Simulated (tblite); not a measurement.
# C4H6FNSi: geometry relaxation (part 1 of 2)

C4H6FNSi, computed with GFN2-xTB geometry optimisation, gas phase (tblite 0.8.0).

It belongs to a series of runs on one base structure; here: constitutional isomer.

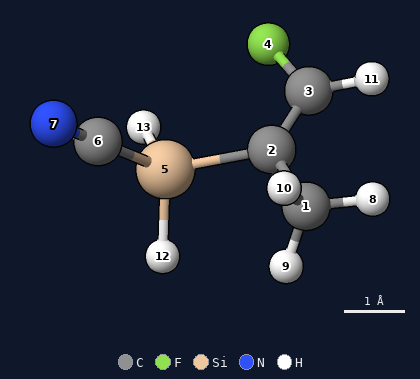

The starting structure (ball-and-stick view, seen at a tilt; atoms are numbered from 1 in the order of the input). Bond lengths as drawn: C–C 1.29 to 1.49 Å, C–F 1.37 Å, C–H 1.10 to 1.12 Å, C–N 1.16 Å, C–Si 1.83 to 1.87 Å and H–Si 1.46 to 1.48 Å.

Summary:

- outcome: converged
- total energy: −569.4105 eV
- hardware: 1 CPU thread, shared host
- wall time: 1.1 s
- peak memory: 0.18 GiB

Input:
```
{"job": {"kind": "relax", "xc": "GFN2-xTB", "basis": "xTB"}, "charge": 0, "multiplicity": 1}
C     -0.837200    -1.382200    -0.291600
C     -0.569100     0.007500     0.178400
C     -1.455000     0.911300     0.434200
F     -1.040500     2.142200     0.856600
Si     1.230700     0.419000     0.455500
C      2.099800     0.599000    -1.139600
N      2.675000     0.728700    -2.142400
H     -1.924000    -1.564400    -0.092000
H     -0.185500    -2.035100     0.311700
H     -0.620600    -1.409500    -1.364700
H     -2.524700     0.678000     0.279700
H      1.759300    -0.721300     1.240300
H      1.387400     1.627300     1.256300
```

The first line tells a small driver script what to run in tblite; the rest is the geometry in Å.

Launch command:
```bash
OMP_NUM_THREADS=1 python <driver script> task.json out
```

Output:
```
step      E/eV     max force
  0    -568.99464    3.020
  1    -568.90338    8.718
  2    -569.15353    2.168
  3    -569.20679    1.994
  4    -569.26691    0.567
  5    -569.31737    0.417
  6    -569.33592    0.450
  7    -569.34714    0.261
  8    -569.35462    0.195
  9    -569.35928    0.185
 10    -569.36239    0.153
 11    -569.36536    0.121
 12    -569.36844    0.178
 13    -569.37114    0.163
 14    -569.37312    0.115
 15    -569.37462    0.105
 16    -569.37605    0.125
 17    -569.37742    0.118
 18    -569.37843    0.075
 19    -569.37910    0.067
 20    -569.37966    0.068
 21    -569.38024    0.093
 22    -569.38081    0.086
 23    -569.38123    0.049
 24    -569.38148    0.045
 25    -569.38169    0.042
 26    -569.38195    0.058
 27    -569.38228    0.055
 28    -569.38263    0.057
 29    -569.38300    0.059
 30    -569.38339    0.055
 31    -569.38389    0.070
 32    -569.38454    0.069
 33    -569.38523    0.059
 34    -569.38582    0.060
 35    -569.38641    0.077
 36    -569.38719    0.110
 37    -569.38824    0.124
 38    -569.38942    0.098
 39    -569.39043    0.095
 40    -569.39120    0.083
 41    -569.39200    0.093
 42    -569.39294    0.094
 43    -569.39355    0.154
 44    -569.39420    0.105
 45    -569.39477    0.062
 46    -569.39528    0.049
 47    -569.39580    0.062
 48    -569.39613    0.048
 49    -569.39628    0.023
 50    -569.39637    0.021
 51    -569.39648    0.041
 52    -569.39661    0.044
 53    -569.39672    0.031
 54    -569.39679    0.027
 55    -569.39686    0.028
 56    -569.39695    0.046
 57    -569.39706    0.050
 58    -569.39719    0.033
 59    -569.39732    0.029
 60    -569.39745    0.043
 61    -569.39760    0.061
 62    -569.39773    0.050
 63    -569.39780    0.019
 64    -569.39786    0.026
 65    -569.39794    0.044
 66    -569.39810    0.074
 67    -569.39832    0.079
 68    -569.39851    0.046
 69    -569.39860    0.022
 70    -569.39864    0.032
 71    -569.39871    0.046
 72    -569.39880    0.050
 73    -569.39889    0.035
 74    -569.39895    0.018
 75    -569.39899    0.030
 76    -569.39906    0.051
 77    -569.39918    0.074
 78    -569.39938    0.080
 79    -569.39962    0.064
 80    -569.39980    0.040
 81    -569.39994    0.037
 82    -569.40010    0.043
 83    -569.40028    0.040
 84    -569.40041    0.034
 85    -569.40047    0.024
 86    -569.40053    0.026
 87    -569.40062    0.036
 88    -569.40079    0.040
 89    -569.40105    0.066
 90    -569.40131    0.047
 91    -569.40153    0.054
 92    -569.40173    0.042
 93    -569.40198    0.071
 94    -569.40227    0.087
 95    -569.40249    0.073
 96    -569.40265    0.046
 97    -569.40293    0.049
 98    -569.40340    0.062
 99    -569.40406    0.061
100    -569.40442    0.068
101    -569.40455    0.191
102    -569.40507    0.065
103    -569.40526    0.064
104    -569.40569    0.070
105    -569.40629    0.153
106    -569.40655    0.102
107    -569.40670    0.119
108    -569.40696    0.052
109    -569.40722    0.077
110    -569.40780    0.057
111    -569.40818    0.204
112    -569.40883    0.164
113    -569.40930    0.113
114    -569.40984    0.115
115    -569.41025    0.035
116    -569.41038    0.025
117    -569.41046    0.031
118    -569.41049    0.020
119    -569.41051    0.010
```

Trajectory as extended XYZ (Å, eV, eV/Å), 37 of the 120 frames kept, from step=0 to step=119:
```
13
Properties=species:S:1:pos:R:3:forces:R:3 step=0 energy=-568.99464
C    -0.8372   -1.3822   -0.2916   -1.0070   0.4530   0.5570
C    -0.5691    0.0075    0.1784    1.8300  -0.9950  -0.4700
C    -1.4550    0.9113    0.4342   -1.5620   0.7500   0.0700
F    -1.0405    2.1422    0.8566   -0.9970  -0.4200  -0.2190
Si    1.2307    0.4190    0.4555    0.2510  -0.0880   1.5230
C     2.0998    0.5990   -1.1396    1.5080   0.2900  -2.6010
N     2.6750    0.7287   -2.1424   -1.0580  -0.2490   1.7850
H    -1.9240   -1.5644   -0.0920    0.9200  -0.4040  -0.3860
H    -0.1855   -2.0351    0.3117   -0.5280  -0.0970  -0.6510
H    -0.6206   -1.4095   -1.3647   -0.0360  -0.4280   0.3520
H    -2.5247    0.6780    0.2797    0.4210   1.0050   0.4410
H     1.7593   -0.7213    1.2403    0.1290   0.0820  -0.2710
H     1.3874    1.6273    1.2563    0.1300   0.1010  -0.1300
13
Properties=species:S:1:pos:R:3:forces:R:3 step=3 energy=-569.20679
C    -0.8538   -1.3721   -0.2818   -0.0070   0.3790   0.0650
C    -0.5515    0.0156    0.1750    1.5230  -1.2330  -0.3680
C    -1.4563    0.8998    0.4266   -1.4030   1.0860   0.2090
F    -1.0789    2.1335    0.8505   -0.6880  -0.1200  -0.0990
Si    1.2496    0.4183    0.4928    0.2420   0.0400   0.1620
C     2.1096    0.5994   -1.1523    0.4350   0.0580  -0.5700
N     2.6753    0.7283   -2.1460   -0.3720  -0.0950   0.5540
H    -1.9050   -1.5806   -0.1032    0.0170  -0.3010  -0.1350
H    -0.2065   -2.0409    0.2877   -0.2810  -0.2180  -0.2940
H    -0.6239   -1.4264   -1.3488   -0.0580  -0.2860   0.1740
H    -2.5238    0.7131    0.2941    0.1650   0.5890   0.2490
H     1.7677   -0.7229    1.2335    0.2750  -0.2140  -0.0090
H     1.3931    1.6356    1.2542    0.1540   0.3160   0.0610
13
Properties=species:S:1:pos:R:3:forces:R:3 step=7 energy=-569.34714
C    -0.8572   -1.3597   -0.2799    0.0090  -0.1710  -0.0600
C    -0.5148    0.0177    0.1741   -0.2370   0.0570   0.0920
C    -1.4672    0.9013    0.4163    0.0060   0.0820   0.0290
F    -1.1689    2.1426    0.8447   -0.0170   0.1810   0.0350
Si    1.2935    0.4260    0.5204   -0.0640  -0.0100   0.0650
C     2.1276    0.5977   -1.1472    0.0790   0.0030   0.1240
N     2.6676    0.7245   -2.1493   -0.0430  -0.0290  -0.0220
H    -1.9025   -1.6133   -0.1211   -0.0450   0.1100  -0.0120
H    -0.2422   -2.0785    0.2505    0.0370  -0.1540   0.0780
H    -0.6309   -1.4665   -1.3364    0.0070  -0.0060  -0.1630
H    -2.5367    0.7821    0.3216   -0.0390  -0.1260  -0.0570
H     1.8110   -0.7493    1.2298    0.1870   0.0310  -0.0620
H     1.4162    1.6757    1.2588    0.1190   0.0310  -0.0460
13
Properties=species:S:1:pos:R:3:forces:R:3 step=10 energy=-569.36239
C    -0.8562   -1.3714   -0.2851   -0.0120   0.1090   0.0330
C    -0.5270    0.0183    0.1832    0.0740  -0.0720   0.0230
C    -1.4730    0.9126    0.4186   -0.0710  -0.0160   0.0160
F    -1.1859    2.1616    0.8467    0.0000  -0.0920  -0.0410
Si    1.2917    0.4262    0.5291   -0.0720  -0.0260   0.0390
C     2.1399    0.5980   -1.1336    0.0220   0.0040   0.0150
N     2.6594    0.7199   -2.1481   -0.0560  -0.0350   0.0870
H    -1.9074   -1.6072   -0.1261    0.0220   0.0270  -0.0460
H    -0.2459   -2.0999    0.2515   -0.0850   0.0600  -0.0540
H    -0.6315   -1.4732   -1.3495   -0.0090   0.0390   0.1010
H    -2.5431    0.7798    0.3193    0.0150  -0.0510  -0.0470
H     1.8405   -0.7499    1.2221    0.0980   0.0940  -0.0710
H     1.4342    1.6858    1.2543    0.0730  -0.0420  -0.0550
13
Properties=species:S:1:pos:R:3:forces:R:3 step=13 energy=-569.37114
C    -0.8589   -1.3660   -0.2838   -0.0480  -0.0020   0.0170
C    -0.5313    0.0151    0.1953   -0.0020   0.0840   0.0300
C    -1.4810    0.9114    0.4212    0.0780  -0.1380  -0.0370
F    -1.1956    2.1607    0.8421   -0.0280  -0.0590  -0.0060
Si    1.2816    0.4235    0.5390    0.1240   0.0510  -0.0770
C     2.1464    0.5977   -1.1157   -0.1240  -0.0240   0.0560
N     2.6486    0.7118   -2.1386    0.0370  -0.0120  -0.0110
H    -1.9096   -1.5972   -0.1363   -0.0930  -0.0010  -0.0130
H    -0.2600   -2.1050    0.2461   -0.0200   0.0230   0.0200
H    -0.6323   -1.4691   -1.3450    0.0330   0.0800   0.0050
H    -2.5466    0.7675    0.3088   -0.0400  -0.0060  -0.0320
H     1.8767   -0.7358    1.2063    0.0670  -0.0280   0.0250
H     1.4577    1.6859    1.2428    0.0150   0.0320   0.0240
13
Properties=species:S:1:pos:R:3:forces:R:3 step=17 energy=-569.37742
C    -0.8685   -1.3625   -0.2810    0.0260  -0.0010  -0.0100
C    -0.5266    0.0134    0.2062    0.0210  -0.0810   0.0090
C    -1.4848    0.8988    0.4193   -0.0410   0.0780   0.0140
F    -1.2102    2.1504    0.8388   -0.0240   0.0230   0.0280
Si    1.2924    0.4269    0.5446   -0.0560  -0.0300   0.0820
C     2.1349    0.5946   -1.1104   -0.0040   0.0010  -0.1180
N     2.6456    0.7026   -2.1297    0.0270  -0.0090  -0.0360
H    -1.9256   -1.5881   -0.1468    0.0390   0.0400  -0.0180
H    -0.2758   -2.1063    0.2474   -0.0360  -0.0260   0.0250
H    -0.6271   -1.4503   -1.3405    0.0010   0.0210   0.0010
H    -2.5518    0.7562    0.2950    0.0520  -0.0390  -0.0240
H     1.9153   -0.7290    1.1991    0.0060   0.0100   0.0190
H     1.4776    1.6937    1.2402   -0.0110   0.0150   0.0270
13
Properties=species:S:1:pos:R:3:forces:R:3 step=20 energy=-569.37966
C    -0.8697   -1.3626   -0.2808    0.0240   0.0310   0.0140
C    -0.5260    0.0093    0.2138    0.0050   0.0490   0.0430
C    -1.4854    0.8979    0.4192    0.0390  -0.0180   0.0060
F    -1.2174    2.1493    0.8417   -0.0250   0.0080   0.0220
Si    1.2929    0.4264    0.5513    0.0160   0.0110  -0.0650
C     2.1259    0.5927   -1.1185   -0.0240  -0.0080   0.0230
N     2.6489    0.6980   -2.1322   -0.0140  -0.0120  -0.0090
H    -1.9291   -1.5791   -0.1529    0.0290   0.0130  -0.0260
H    -0.2852   -2.1100    0.2523   -0.0380  -0.0280  -0.0200
H    -0.6238   -1.4391   -1.3401    0.0120  -0.0280   0.0150
H    -2.5490    0.7458    0.2857    0.0130  -0.0040  -0.0170
H     1.9306   -0.7257    1.1999   -0.0130   0.0210   0.0140
H     1.4829    1.6977    1.2430   -0.0250  -0.0350  -0.0010
13
Properties=species:S:1:pos:R:3:forces:R:3 step=23 energy=-569.38123
C    -0.8669   -1.3579   -0.2788   -0.0140  -0.0180  -0.0030
C    -0.5221    0.0101    0.2247    0.0090   0.0130  -0.0170
C    -1.4832    0.8979    0.4209    0.0010  -0.0090   0.0180
F    -1.2281    2.1499    0.8477   -0.0040   0.0020   0.0180
Si    1.2956    0.4268    0.5499    0.0440   0.0080  -0.0110
C     2.1176    0.5904   -1.1248    0.0160  -0.0050   0.0150
N     2.6482    0.6923   -2.1350   -0.0360  -0.0120  -0.0030
H    -1.9270   -1.5700   -0.1619   -0.0410   0.0210  -0.0070
H    -0.2987   -2.1178    0.2528    0.0180  -0.0060   0.0060
H    -0.6190   -1.4355   -1.3369    0.0490  -0.0040  -0.0030
H    -2.5438    0.7382    0.2763   -0.0120   0.0060  -0.0070
H     1.9400   -0.7196    1.2023   -0.0130   0.0160   0.0010
H     1.4831    1.6958    1.2451   -0.0160  -0.0140  -0.0070
13
Properties=species:S:1:pos:R:3:forces:R:3 step=26 energy=-569.38195
C    -0.8670   -1.3575   -0.2784    0.0040   0.0090  -0.0080
C    -0.5192    0.0113    0.2267   -0.0040  -0.0290  -0.0230
C    -1.4823    0.8970    0.4239   -0.0130   0.0050   0.0010
F    -1.2331    2.1500    0.8528    0.0050  -0.0210   0.0110
Si    1.3003    0.4275    0.5482   -0.0480  -0.0120   0.0310
C     2.1165    0.5887   -1.1258    0.0340  -0.0010  -0.0190
N     2.6433    0.6883   -2.1379   -0.0220  -0.0090  -0.0270
H    -1.9302   -1.5632   -0.1671    0.0150   0.0160  -0.0170
H    -0.3027   -2.1212    0.2538   -0.0120   0.0250   0.0100
H    -0.6106   -1.4347   -1.3353    0.0220  -0.0030   0.0140
H    -2.5425    0.7360    0.2718    0.0120   0.0050   0.0110
H     1.9423   -0.7155    1.2041    0.0090  -0.0150   0.0120
H     1.4809    1.6940    1.2455   -0.0010   0.0280   0.0060
13
Properties=species:S:1:pos:R:3:forces:R:3 step=30 energy=-569.38339
C    -0.8656   -1.3542   -0.2804    0.0190   0.0070  -0.0150
C    -0.5163    0.0110    0.2273   -0.0030   0.0340   0.0240
C    -1.4814    0.8939    0.4295    0.0070  -0.0050  -0.0250
F    -1.2414    2.1444    0.8684    0.0290  -0.0050   0.0110
Si    1.3014    0.4274    0.5502    0.0440   0.0170  -0.0130
C     2.1206    0.5839   -1.1285   -0.0340  -0.0090   0.0200
N     2.6254    0.6765   -2.1527   -0.0190  -0.0090   0.0220
H    -1.9330   -1.5444   -0.1854    0.0220  -0.0270  -0.0420
H    -0.3159   -2.1218    0.2606   -0.0230   0.0140   0.0410
H    -0.5851   -1.4345   -1.3298   -0.0090  -0.0130  -0.0340
H    -2.5384    0.7317    0.2652   -0.0300  -0.0070   0.0240
H     1.9497   -0.7102    1.2112   -0.0050  -0.0050   0.0010
H     1.4756    1.6967    1.2466    0.0020   0.0080  -0.0130
13
Properties=species:S:1:pos:R:3:forces:R:3 step=33 energy=-569.38523
C    -0.8587   -1.3466   -0.2868   -0.0050  -0.0320  -0.0090
C    -0.5111    0.0141    0.2311    0.0280  -0.0100  -0.0350
C    -1.4810    0.8907    0.4313   -0.0090   0.0330   0.0360
F    -1.2459    2.1338    0.8915    0.0110   0.0410   0.0030
Si    1.3083    0.4301    0.5534    0.0270   0.0020   0.0370
C     2.1192    0.5756   -1.1304   -0.0560  -0.0070  -0.0120
N     2.5971    0.6584   -2.1686   -0.0090  -0.0090   0.0580
H    -1.9293   -1.5257   -0.2212   -0.0250  -0.0190  -0.0430
H    -0.3404   -2.1171    0.2790    0.0230  -0.0120   0.0160
H    -0.5529   -1.4374   -1.3283    0.0250  -0.0090  -0.0120
H    -2.5379    0.7257    0.2637    0.0010   0.0000   0.0200
H     1.9589   -0.7060    1.2217   -0.0300   0.0430  -0.0270
H     1.4693    1.7050    1.2458    0.0180  -0.0200  -0.0320
13
Properties=species:S:1:pos:R:3:forces:R:3 step=36 energy=-569.38719
C    -0.8521   -1.3440   -0.2950   -0.0110   0.0070   0.0050
C    -0.5065    0.0179    0.2279   -0.0390  -0.0150  -0.0200
C    -1.4794    0.8908    0.4374    0.0290  -0.0150   0.0310
F    -1.2447    2.1299    0.9122   -0.0140   0.0010  -0.0200
Si    1.3141    0.4330    0.5593   -0.1090  -0.0030  -0.0170
C     2.1097    0.5670   -1.1293   -0.0580  -0.0050   0.0070
N     2.5695    0.6415   -2.1755    0.0340  -0.0020  -0.0210
H    -1.9268   -1.5144   -0.2607    0.0130  -0.0040  -0.0240
H    -0.3575   -2.1119    0.2980    0.0040   0.0050  -0.0500
H    -0.5202   -1.4445   -1.3289    0.0440  -0.0120   0.0540
H    -2.5374    0.7225    0.2695    0.0580   0.0280   0.0270
H     1.9604   -0.6986    1.2279    0.0130  -0.0210   0.0200
H     1.4666    1.7112    1.2395    0.0380   0.0370   0.0080
13
Properties=species:S:1:pos:R:3:forces:R:3 step=40 energy=-569.39120
C    -0.8422   -1.3364   -0.3095    0.0030  -0.0140  -0.0100
C    -0.5028    0.0206    0.2254   -0.0250  -0.0100   0.0660
C    -1.4730    0.8886    0.4573   -0.0460   0.0020  -0.0140
F    -1.2499    2.1220    0.9500    0.0400  -0.0090  -0.0060
Si    1.3087    0.4393    0.5693    0.0440   0.0120  -0.0170
C     2.0740    0.5479   -1.1343    0.0170   0.0020  -0.0370
N     2.5206    0.6034   -2.1878    0.0070  -0.0030   0.0110
H    -1.9197   -1.4889   -0.3495    0.0260   0.0020   0.0080
H    -0.3985   -2.1047    0.3226   -0.0230  -0.0110  -0.0390
H    -0.4408   -1.4575   -1.3153    0.0430   0.0090   0.0230
H    -2.5258    0.7186    0.2823   -0.0810   0.0150   0.0130
H     1.9719   -0.6821    1.2437   -0.0220   0.0130   0.0090
H     1.4731    1.7297    1.2281    0.0170  -0.0090  -0.0050
13
Properties=species:S:1:pos:R:3:forces:R:3 step=43 energy=-569.39355
C    -0.8307   -1.3270   -0.3231    0.0380   0.0140   0.0370
C    -0.5038    0.0209    0.2416    0.0420  -0.0370  -0.0520
C    -1.4772    0.8844    0.4717   -0.0530   0.0110   0.0290
F    -1.2506    2.1083    0.9852    0.0080   0.0380   0.0120
Si    1.3106    0.4473    0.5723    0.0090  -0.0150   0.0530
C     2.0463    0.5300   -1.1456    0.0050  -0.0040   0.0660
N     2.4778    0.5665   -2.2053    0.0400   0.0030  -0.0860
H    -1.9027   -1.4610   -0.4313   -0.0720   0.0020  -0.0390
H    -0.4485   -2.1017    0.3336    0.0370  -0.1140   0.0960
H    -0.3567   -1.4667   -1.2921    0.0210   0.0710  -0.0560
H    -2.5311    0.7189    0.2942   -0.0460   0.0130   0.0030
H     1.9807   -0.6642    1.2628   -0.0420   0.0490  -0.0330
H     1.4815    1.7449    1.2183    0.0130  -0.0310  -0.0310
13
Properties=species:S:1:pos:R:3:forces:R:3 step=46 energy=-569.39528
C    -0.8270   -1.3278   -0.3246    0.0040   0.0010   0.0290
C    -0.5046    0.0208    0.2417   -0.0210   0.0230   0.0080
C    -1.4801    0.8835    0.4772    0.0120  -0.0240   0.0020
F    -1.2499    2.1077    0.9928   -0.0120  -0.0230  -0.0100
Si    1.3101    0.4483    0.5750   -0.0270   0.0090  -0.0400
C     2.0437    0.5260   -1.1454    0.0120  -0.0050   0.0180
N     2.4679    0.5584   -2.2088    0.0190   0.0010  -0.0210
H    -1.9000   -1.4547   -0.4515    0.0010  -0.0120  -0.0200
H    -0.4574   -2.1066    0.3396   -0.0020  -0.0320   0.0240
H    -0.3386   -1.4645   -1.2883    0.0060   0.0450  -0.0110
H    -2.5354    0.7200    0.2978    0.0070   0.0210   0.0180
H     1.9810   -0.6572    1.2640   -0.0090  -0.0170   0.0100
H     1.4858    1.7465    1.2130    0.0110   0.0110  -0.0060
13
Properties=species:S:1:pos:R:3:forces:R:3 step=50 energy=-569.39637
C    -0.8212   -1.3286   -0.3254   -0.0090   0.0010  -0.0080
C    -0.5093    0.0198    0.2462    0.0070  -0.0120   0.0130
C    -1.4844    0.8809    0.4849   -0.0020   0.0110   0.0090
F    -1.2465    2.1035    1.0004   -0.0120   0.0140   0.0080
Si    1.3052    0.4522    0.5714    0.0100  -0.0030   0.0060
C     2.0370    0.5197   -1.1503    0.0190  -0.0040  -0.0040
N     2.4611    0.5480   -2.2141    0.0080  -0.0010   0.0050
H    -1.8904   -1.4521   -0.4827   -0.0070  -0.0130  -0.0040
H    -0.4714   -2.1133    0.3447   -0.0030   0.0190  -0.0030
H    -0.3091   -1.4572   -1.2784    0.0030   0.0060   0.0030
H    -2.5418    0.7277    0.3108    0.0040  -0.0200   0.0060
H     1.9729   -0.6516    1.2698   -0.0150   0.0000  -0.0110
H     1.4936    1.7516    1.2050   -0.0030   0.0020  -0.0190
13
Properties=species:S:1:pos:R:3:forces:R:3 step=53 energy=-569.39672
C    -0.8230   -1.3285   -0.3250    0.0010   0.0060   0.0020
C    -0.5101    0.0189    0.2492    0.0050   0.0100  -0.0180
C    -1.4839    0.8815    0.4864   -0.0220   0.0100   0.0150
F    -1.2491    2.1055    0.9999    0.0030   0.0030   0.0070
Si    1.3052    0.4522    0.5688    0.0040  -0.0100   0.0190
C     2.0426    0.5191   -1.1501    0.0120  -0.0020  -0.0280
N     2.4670    0.5493   -2.2138    0.0070  -0.0040   0.0210
H    -1.8919   -1.4577   -0.4821    0.0050   0.0120   0.0030
H    -0.4703   -2.1116    0.3447    0.0030  -0.0030  -0.0080
H    -0.3105   -1.4522   -1.2785    0.0000  -0.0070   0.0060
H    -2.5407    0.7255    0.3142   -0.0140  -0.0180   0.0020
H     1.9669   -0.6541    1.2680   -0.0020  -0.0010  -0.0050
H     1.4932    1.7525    1.2004   -0.0020   0.0020  -0.0160
13
Properties=species:S:1:pos:R:3:forces:R:3 step=56 energy=-569.39695
C    -0.8232   -1.3273   -0.3251    0.0080   0.0060   0.0010
C    -0.5118    0.0204    0.2497   -0.0100   0.0200  -0.0080
C    -1.4864    0.8821    0.4903    0.0110  -0.0200  -0.0060
F    -1.2502    2.1070    1.0016   -0.0140  -0.0130   0.0050
Si    1.3046    0.4517    0.5685   -0.0040   0.0070  -0.0280
C     2.0462    0.5175   -1.1501   -0.0250  -0.0070   0.0380
N     2.4711    0.5481   -2.2132    0.0280  -0.0030  -0.0240
H    -1.8915   -1.4586   -0.4853    0.0050   0.0180   0.0040
H    -0.4708   -2.1114    0.3437    0.0010   0.0020   0.0020
H    -0.3072   -1.4503   -1.2766   -0.0050  -0.0040  -0.0030
H    -2.5432    0.7224    0.3184   -0.0030   0.0020   0.0120
H     1.9634   -0.6552    1.2667    0.0090  -0.0160   0.0110
H     1.4946    1.7543    1.1937   -0.0010   0.0070  -0.0040
```

Hardware used: one thread of Arm Neoverse N1. The machine was shared with other jobs.
